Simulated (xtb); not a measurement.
# C₂H₆Si₂: frequency calculation

C₂H₆Si₂, computed with GFN1-xTB (xtb 6.7.1).

The geometry was optimised with GFN1-xTB.

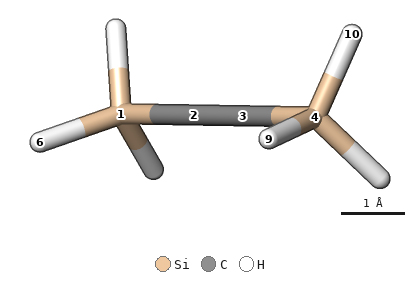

Fig. 1: The structure as given in the input (stick view, seen at a tilt; atoms are numbered from 1 in the order of the input).

Input (mol.xyz):
```
10

Si    -1.12810     1.82190    -1.19625
C     -0.28311     0.45731    -0.30023
C      0.28322    -0.45713     0.30038
Si     1.12818    -1.82192     1.19613
H     -1.98463     1.24470    -2.21441
H     -1.91641     2.58047    -0.24410
H     -0.11987     2.66835    -1.80489
H      0.60893    -3.08519     0.70830
H      0.85894    -1.67933     2.61409
H      2.55287    -1.72914     0.94096
```

File input.inp:
```
$hess
   sccacc=1
$end
```

Run on 1 thread of Intel Xeon @ 2.70GHz, 189 GiB of memory available, shared host.

Launched with:
```bash
xtb mol.xyz -u 0 --gfn 1 --hess -I input.inp > mol.out 2> xtb.err
```

The program's output:
```
* xtb version 6.7.1
   ID    Z sym.   atoms
    1   14 Si     1, 4
    2    6 C      2, 3
    3    1 H      5-10

           -------------------------------------------------
          |                Calculation Setup                |
           -------------------------------------------------

          program call               : xtb mol.xyz -u 0 --gfn 1 --hess -I input.inp
          coordinate file            : mol.xyz
          omp threads                :                     1

           -------------------------------------------------
          |                 G F N 1 - x T B                 |
           -------------------------------------------------

      * Hamiltonian:
        H0-scaling (s, p, d)           1.850000    2.250000    2.000000
        zeta-weighting                 0.000000
      * Dispersion:
        s8                             2.400000
        a1                             0.630000
        a2                             5.000000
        s9                             0.000000
      * Repulsion:
        kExp                           1.500000
        rExp                           1.000000
      * Coulomb:
        alpha                          2.000000
        third order                    atomic
        anisotropic                    false
      * Halogen bond correction:
        rad-scale                      1.300000
        damping                        0.440000

          ...................................................
          :                      SETUP                      :
          :.................................................:
          :  # basis functions                  40          :
          :  # atomic orbitals                  38          :
          :  # shells                           22          :
          :  # electrons                        22          :
          :  # halogen bonds                     0          :
          :  max. iterations                   250          :
          :  Hamiltonian                  GFN1-xTB          :
          :  restarted?                      false          :
          :  GBSA solvation                  false          :
          :  PC potential                    false          :
          :  electronic temp.          300.0000000     K    :
          :  accuracy                    1.0000000          :
          :  -> integral cutoff          0.2500000E+02      :
          :  -> integral neglect         0.1000000E-07      :
          :  -> SCF convergence          0.1000000E-05 Eh   :
          :  -> wf. convergence          0.2000000E-04 e    :
          :  Broyden damping             0.4000000          :
          :  net charge                          0          :
          :  unpaired electrons                  0          :
          ...................................................

 iter      E             dE          RMSdq      gap      omega  full diag
   1    -11.2739494 -0.112739E+02  0.689E+00    4.40       0.0  T
   2    -11.3052152 -0.312658E-01  0.403E+00    4.60       1.0  T
   3    -11.3056020 -0.386887E-03  0.671E-01    4.40       1.0  T
   4    -11.3081441 -0.254209E-02  0.197E-01    4.45       1.0  T
   5    -11.3082706 -0.126478E-03  0.138E-02    4.49       2.3  T
   6    -11.3082714 -0.791574E-06  0.810E-03    4.49       3.9  T
   7    -11.3082717 -0.309984E-06  0.468E-04    4.49      67.6  T
   8    -11.3082717 -0.133078E-08  0.164E-04    4.49     192.7  T
   9    -11.3082717 -0.179575E-09  0.524E-05    4.49     603.4  T

   *** convergence criteria satisfied after 9 iterations ***

         #    Occupation            Energy/Eh            Energy/eV
      -------------------------------------------------------------
         1        2.0000           -0.6485068             -17.6468
       ...           ...                  ...                  ...
         5        2.0000           -0.4901789             -13.3384
         6        2.0000           -0.4901759             -13.3384
         7        2.0000           -0.4785525             -13.0221
         8        2.0000           -0.4785438             -13.0218
         9        2.0000           -0.4663200             -12.6892
        10        2.0000           -0.4615737             -12.5601
        11        2.0000           -0.4615668             -12.5599 (HOMO)
        12                         -0.2967378              -8.0746 (LUMO)
        13                         -0.2967347              -8.0746
        14                         -0.2104578              -5.7268
        15                         -0.1857480              -5.0545
        16                         -0.1776087              -4.8330
       ...                                ...                  ...
        38                          1.3929842              37.9050
      -------------------------------------------------------------
                  HL-Gap            0.1648290 Eh            4.4852 eV
             Fermi-level           -0.3791523 Eh          -10.3173 eV

 SCC (total)                   0 d,  0 h,  0 min,  0.010 sec
 SCC setup                      ...        0 min,  0.000 sec (  0.819%)
 Dispersion                     ...        0 min,  0.000 sec (  0.348%)
 classical contributions        ...        0 min,  0.000 sec (  0.139%)
 integral evaluation            ...        0 min,  0.003 sec ( 28.881%)
 iterations                     ...        0 min,  0.003 sec ( 26.255%)
 molecular gradient             ...        0 min,  0.004 sec ( 41.552%)
 printout                       ...        0 min,  0.000 sec (  1.913%)

         :::::::::::::::::::::::::::::::::::::::::::::::::::::
         ::                     SUMMARY                     ::
         :::::::::::::::::::::::::::::::::::::::::::::::::::::
         :: total energy             -11.130425671490 Eh    ::
         :: gradient norm              0.000030170497 Eh/a0 ::
         :: HOMO-LUMO gap              4.485225347559 eV    ::
         ::.................................................::
         :: SCC energy               -11.308271708799 Eh    ::
         :: -> electrostatic           0.006592854494 Eh    ::
         :: repulsion energy           0.180978091831 Eh    ::
         :: dispersion energy         -0.003132054521 Eh    ::
         :: halogen bond corr.         0.000000000000 Eh    ::
         :: add. restraining           0.000000000000 Eh    ::
         :: total charge               0.000000000000 e     ::
         :::::::::::::::::::::::::::::::::::::::::::::::::::::

           -------------------------------------------------
          |                Numerical Hessian                |
           -------------------------------------------------
step length          :   0.00500
SCC accuracy         :   1.00000
Hessian scale factor :   1.00000
frozen atoms in %    :   0.00000    0
RMS gradient         :   0.00003
estimated CPU  time      0.01 min

writing file <hessian>.

 projected vibrational frequencies (cm⁻¹)
eigval :       -0.00    -0.00    -0.00    -0.00     0.00     0.00
eigval :        7.14    99.23    99.28   241.64   241.67   424.25
eigval :      574.11   574.12   575.44   575.45   798.84   816.64
eigval :      823.46   843.48   843.58   844.46   844.56  2131.69
eigval :     2226.02  2226.63  2232.17  2232.20  2233.17  2233.21
           -------------------------------------------------
          |                Property Printout                |
           -------------------------------------------------

    * Orbital Energies and Occupations

         #    Occupation            Energy/Eh            Energy/eV
      -------------------------------------------------------------
         1        2.0000           -0.6485069             -17.6468
         2        2.0000           -0.6466107             -17.5952
         3        2.0000           -0.6214015             -16.9092
         4        2.0000           -0.5174515             -14.0806
         5        2.0000           -0.4901787             -13.3384
         6        2.0000           -0.4901757             -13.3384
         7        2.0000           -0.4785525             -13.0221
         8        2.0000           -0.4785439             -13.0218
         9        2.0000           -0.4663198             -12.6892
        10        2.0000           -0.4615735             -12.5601
        11        2.0000           -0.4615666             -12.5599 (HOMO)
        12                         -0.2967377              -8.0746 (LUMO)
        13                         -0.2967346              -8.0746
        14                         -0.2104582              -5.7269
        15                         -0.1857484              -5.0545
        16                         -0.1776093              -4.8330
        17                         -0.1775861              -4.8324
        18                         -0.1645522              -4.4777
        19                         -0.1645281              -4.4770
        20                         -0.0682375              -1.8568
        21                         -0.0682310              -1.8567
        22                         -0.0669740              -1.8225
       ...                                ...                  ...
        38                          1.3929839              37.9050
      -------------------------------------------------------------
                  HL-Gap            0.1648289 Eh            4.4852 eV
             Fermi-level           -0.3791522 Eh          -10.3173 eV

  Mulliken/CM5 charges         n(s)   n(p)   n(d)
     1Si    0.24698 -0.05393   1.297  1.924  0.532
     2C    -0.05615 -0.01818   1.190  2.867  0.000
     3C    -0.05615 -0.01818   1.190  2.867  0.000
     4Si    0.24698 -0.05393   1.297  1.924  0.532
     5H    -0.06361  0.02404   1.064  0.000  0.000
     6H    -0.06362  0.02403   1.064  0.000  0.000
     7H    -0.06361  0.02404   1.064  0.000  0.000
     8H    -0.06361  0.02404   1.064  0.000  0.000
     9H    -0.06362  0.02403   1.064  0.000  0.000
    10H    -0.06360  0.02404   1.064  0.000  0.000

Wiberg/Mayer (AO) data.
largest (>0.10) Wiberg bond orders for each atom

 ---------------------------------------------------------------------------
     #   Z sym  total        # sym  WBO       # sym  WBO       # sym  WBO
 ---------------------------------------------------------------------------
     1  14 Si   4.080 --     2 C    1.081     6 H    0.932     5 H    0.932
                             7 H    0.932     3 C    0.173
     2   6 C    3.925 --     3 C    2.599     1 Si   1.081     4 Si   0.173
     3   6 C    3.925 --     2 C    2.599     4 Si   1.081     1 Si   0.173
     4  14 Si   4.080 --     3 C    1.081     9 H    0.932    10 H    0.932
                             8 H    0.932     2 C    0.173
     5   1 H    0.989 --     1 Si   0.932
     6   1 H    0.989 --     1 Si   0.932
     7   1 H    0.989 --     1 Si   0.932
     8   1 H    0.989 --     4 Si   0.932
     9   1 H    0.989 --     4 Si   0.932
    10   1 H    0.989 --     4 Si   0.932
 ---------------------------------------------------------------------------

Topologies differ in total number of bonds
Writing topology from bond orders to xtbtopo.mol

 dipole moment from electron density (au)
     X       Y       Z
   0.0003  -0.0001  -0.0005  total (Debye):    0.002

           -------------------------------------------------
          |               Frequency Printout                |
           -------------------------------------------------
 projected vibrational frequencies (cm⁻¹)
eigval :       -0.00    -0.00    -0.00    -0.00     0.00     0.00
eigval :        7.14    99.23    99.28   241.64   241.67   424.25
eigval :      574.11   574.12   575.44   575.45   798.84   816.64
eigval :      823.46   843.48   843.58   844.46   844.56  2131.69
eigval :     2226.02  2226.63  2232.17  2232.20  2233.17  2233.21
 reduced masses (amu)
   1:  5.79   2: 22.47   3: 21.18   4: 20.13   5: 22.15   6: 22.20   7:  1.01   8: 12.63
   9: 12.63  10:  9.66  11:  9.66  12: 25.27  13:  5.53  14:  5.52  15:  5.06  16:  5.05
  17:  8.91  18: 10.22  19:  3.53  20:  1.81  21:  1.81  22:  1.78  23:  1.78  24: 12.01
Refinement of some symmetry elements was terminated before convergence was reached.
Some symmetry elements may remain unidentified.
Molecule has the following symmetry elements: (C3) 3*(C2)
It seems to be the D3 point group
  25:  1.31  26:  1.26  27:  2.09  28:  2.09  29:  2.09  30:  2.09
 IR intensities (km·mol⁻¹)
   1:  0.00   2:  0.00   3:  0.00   4:  0.00   5:  0.00   6:  0.00   7:  0.00   8:  0.66
   9:  0.66  10:  0.00  11:  0.00  12:  0.00  13: 70.54  14: 71.33  15:316.49  16:318.85
  17:******  18: 10.65  19:  0.01  20:  2.30  21:  2.27  22:436.08  23:435.49  24:  0.00
  25:  0.02  26: 95.35  27:  0.76  28:  1.99  29:674.55  30:674.75
 Raman intensities (Ä⁴*amu⁻¹)
   1:  0.00   2:  0.00   3:  0.00   4:  0.00   5:  0.00   6:  0.00   7:  0.00   8:  0.00
   9:  0.00  10:  0.00  11:  0.00  12:  0.00  13:  0.00  14:  0.00  15:  0.00  16:  0.00
  17:  0.00  18:  0.00  19:  0.00  20:  0.00  21:  0.00  22:  0.00  23:  0.00  24:  0.00
  25:  0.00  26:  0.00  27:  0.00  28:  0.00  29:  0.00  30:  0.00
 output can be read by thermo (or use thermo option).
 writing <g98.out> molden fake output.
 recommended (thermochemical) frequency scaling factor: 1.0
           -------------------------------------------------
          |             Thermodynamic Functions             |
           -------------------------------------------------

d3  symmetry found (for desy threshold:  0.10E+00) used in thermo

          ...................................................
          :                      SETUP                      :
          :.................................................:
          :  # frequencies                          24      :
          :  # imaginary freq.                       0      :
          :  linear?                             false      :
          :  only rotor calc.                    false      :
          :  symmetry                               d3      :
          :  rotational number                       6      :
          :  scaling factor                  1.0000000      :
          :  rotor cutoff                   50.0000000 cm⁻¹ :
          :  imag. cutoff                  -20.0000000 cm⁻¹ :
          :.................................................:

    mode    ω/cm⁻¹     T·S(HO)/kcal·mol⁻¹    T·S(FR)/kcal·mol⁻¹   T·S(vib)
   ------------------------------------------------------------------------
       1      7.14    -2.58842 (  0.04%)    -1.63077 ( 99.96%)    -1.63116
       2     99.23    -1.03438 ( 93.94%)    -0.85331 (  6.06%)    -1.02342
       3     99.28    -1.03410 ( 93.96%)    -0.85316 (  6.04%)    -1.02316
       4    241.64    -0.53392 ( 99.82%)    -0.58977 (  0.18%)    -0.53402
       5    241.67    -0.53385 ( 99.82%)    -0.58973 (  0.18%)    -0.53395
   ------------------------------------------------------------------------

   temp. (K)  partition function   enthalpy   heat capacity  entropy
                                   cal/mol     cal/K/mol   cal/K/mol   J/K/mol
 298.15  VIB   727.                 3058.069     18.338     20.069
         ROT  0.174E+05              888.752      2.981     22.387
         INT  0.127E+08             3946.821     21.319     42.456
         TR   0.775E+27             1481.254      4.968     39.259
         TOT                        5428.0752    26.2872    81.7144   341.8932

       T/K    H(0)-H(T)+PV         H(T)/Eh          T*S/Eh         G(T)/Eh
   ------------------------------------------------------------------------
    298.15    0.865019E-02    0.650177E-01    0.388252E-01    0.261925E-01
   ------------------------------------------------------------------------

         :::::::::::::::::::::::::::::::::::::::::::::::::::::
         ::                  THERMODYNAMIC                  ::
         :::::::::::::::::::::::::::::::::::::::::::::::::::::
         :: total free energy         -11.104233181817 Eh   ::
         ::.................................................::
         :: total energy              -11.130425671511 Eh   ::
         :: zero point energy           0.056367466138 Eh   ::
         :: G(RRHO) w/o ZPVE           -0.030174976444 Eh   ::
         :: G(RRHO) contrib.            0.026192489694 Eh   ::
         :::::::::::::::::::::::::::::::::::::::::::::::::::::

           -------------------------------------------------
          | TOTAL ENERGY              -11.130425671511 Eh   |
          | TOTAL ENTHALPY            -11.065408016970 Eh   |
          | TOTAL FREE ENERGY         -11.104233181817 Eh   |
          | GRADIENT NORM               0.000030573829 Eh/α |
          | HOMO-LUMO GAP               4.485222084895 eV   |
           -------------------------------------------------

------------------------------------------------------------------------
------------------------------------------------------------------------
 total:
 *  cpu-time:     0 d,  0 h,  0 min,  0.626 sec
 * ratio c/w:     0.999 speedup
 SCF:
 *  cpu-time:     0 d,  0 h,  0 min,  0.010 sec
 * ratio c/w:     1.000 speedup
 analytical hessian:
 *  cpu-time:     0 d,  0 h,  0 min,  0.604 sec
 * ratio c/w:     0.999 speedup
```

File vibspectrum:
```
$vibrational spectrum
#  mode     symmetry     wave number   IR intensity    selection rules
#                         cm**(-1)      (km*mol⁻¹)        IR
     1                      -0.00         0.00000          -
     2                      -0.00         0.00000          -
     3                      -0.00         0.00000          -
     4                      -0.00         0.00000          -
     5                       0.00         0.00000          -
     6                       0.00         0.00000          -
     7        a              7.14         0.00005         NO
     8        a             99.23         0.65545         YES
     9        a             99.28         0.65683         YES
    10        a            241.64         0.00110         NO
    11        a            241.67         0.00019         NO
    12        a            424.25         0.00001         NO
    13        a            574.11        70.53614         YES
    14        a            574.12        71.32687         YES
    15        a            575.44       316.48638         YES
    16        a            575.45       318.85103         YES
    17        a            798.84      1766.22522         YES
    18        a            816.64        10.64646         YES
    19        a            823.46         0.01145         YES
    20        a            843.48         2.30232         YES
    21        a            843.58         2.26737         YES
    22        a            844.46       436.08449         YES
    23        a            844.56       435.49338         YES
    24        a           2131.69         0.00000         NO
    25        a           2226.02         0.01738         YES
    26        a           2226.63        95.34655         YES
    27        a           2232.17         0.76314         YES
    28        a           2232.20         1.98880         YES
    29        a           2233.17       674.54903         YES
    30        a           2233.21       674.75021         YES
$end
```

Standard error:
```
normal termination of xtb
```

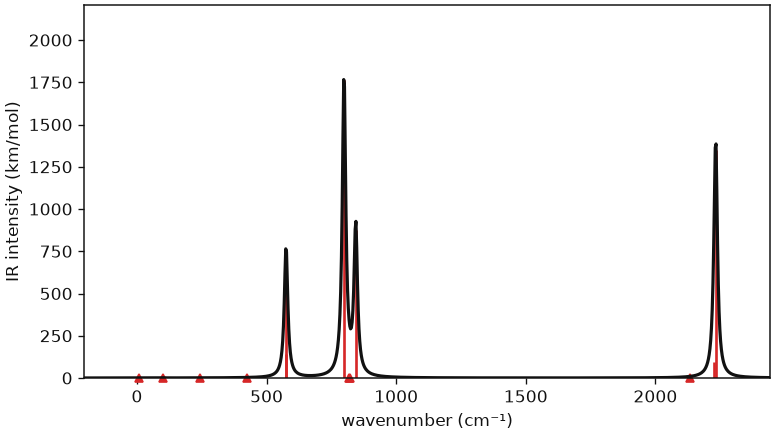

Fig. 2: Harmonic infrared spectrum, unscaled: sticks (degenerate modes added up, dark ones marked on the axis) with a Lorentzian envelope of 16 cm⁻¹ full width, scaled to the tallest stick. 24 modes from 7 to 2233 cm⁻¹, none imaginary. The strongest line is at 799 cm⁻¹ (1766 km/mol).

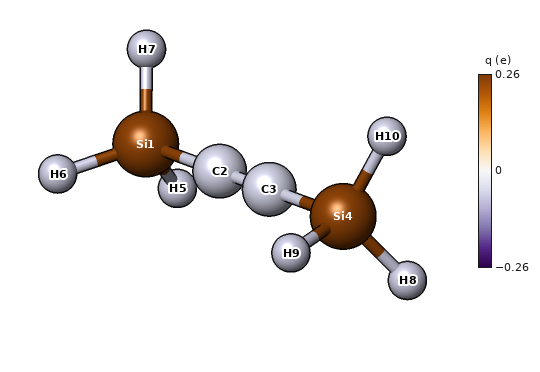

Fig. 3: Mulliken charges, as the colour of each atom (ball-and-stick view, seen at a tilt; atoms are numbered from 1 in the order of the input). By element: Si +0.25, C −0.06 and H −0.06 e.

Summary:

```csv
quantity,value
outcome,converged
electrons treated,22
total energy,−11.130426 hartree
dispersion energy,−0.003132 hartree
basis functions,40
HOMO,−12.56 eV
LUMO,−8.07 eV
zero-point energy,0.056367 hartree
dipole moment,0.00 D
"wavenumbers, lowest and highest",7 and 2233 cm⁻¹
wall time,0.66 s
peak memory,0.072 GiB
```

Settings chosen away from the usual ones: method = gfn1-xtb; task = frequencies; x = {"hess_scc_accuracy": 1}; geo = {"prev": "A"}.
